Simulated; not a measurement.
# States layer by layer in B/Rh(100)

The density of states of B/Rh(100), projected onto the atoms of each layer (RPBE, 6 × 6 k-points in the plane). Symbols along the top name the layers, the dashed line is the Fermi level. The brightest or darkest 1 % of values share one colour.

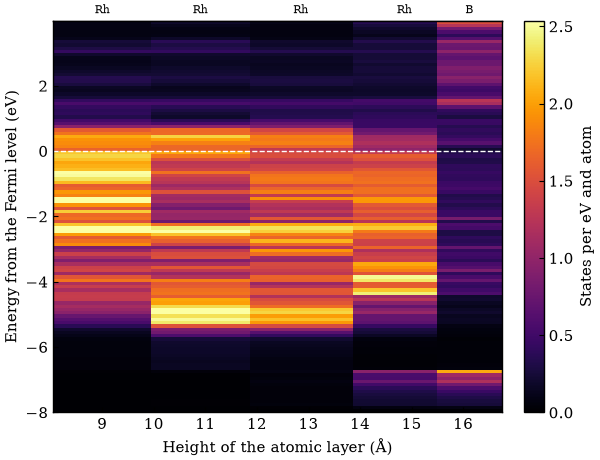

Within 1 eV of the Fermi level the Rh layer at 9.0 Å has the most states, 1.87 per eV and atom, and the B layer at 16.1 Å the fewest, 0.40. There is one B atom to 14.4 Å² of surface. B sits on the upper face alone, at bridge sites; whether it would rather sit elsewhere isn't told here. The lower face is bare.

Unless a measurement is named, the values are calculated.

The run (relaxation of atoms and DOS, RPBE, BRh8, 18 atoms, k-mesh 6×6×1, cutoff 420 eV) took 7.2 min on 4 threads of Arm Neoverse V1, shared host.
